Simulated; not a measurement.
# Layer-resolved density of states of a monolayer of In₂Se₃ quintuple layer

The density of states of a monolayer of In₂Se₃ quintuple layer, projected onto the atoms of each layer (PBE, 12 × 12 k-points in the plane). Symbols along the top name the layers, the dashed line is the valence edge. The brightest or darkest 1 % of values share one colour.

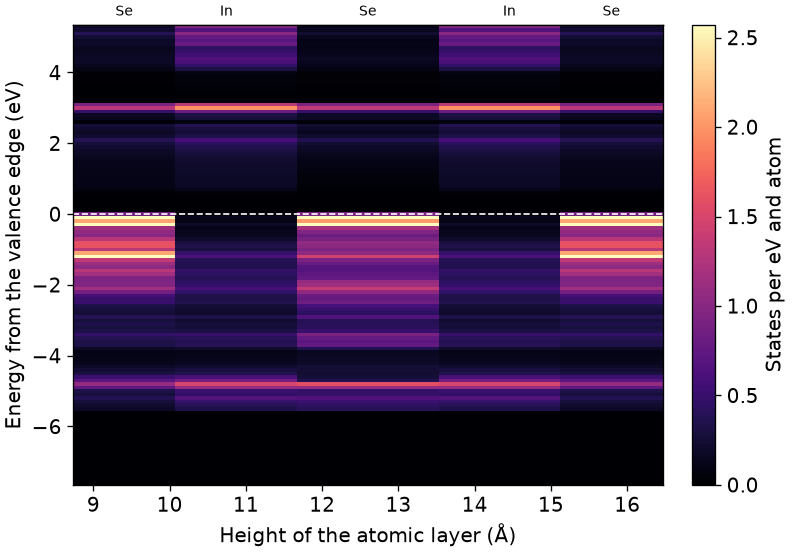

On this mesh of k-points the gap is 0.52 eV, and no layer has states in it. In the top 1 eV of the valence band the Se layers at 9.4 and 15.8 Å have the most states per atom (1.70 per eV), in the lowest 1 eV of the conduction band the In layers at 10.7 and 14.5 Å (0.16). Spin–orbit coupling is left out. Whether such a sheet can be made isn't tested here.

Unless a measurement is named, the values are calculated.

The run (SCF, bands and DOS, PBE, In2Se3, 5 atoms, k-mesh 12×12×1, cutoff 420 eV) took 1.7 min on 4 threads of Arm Neoverse N1, shared host.
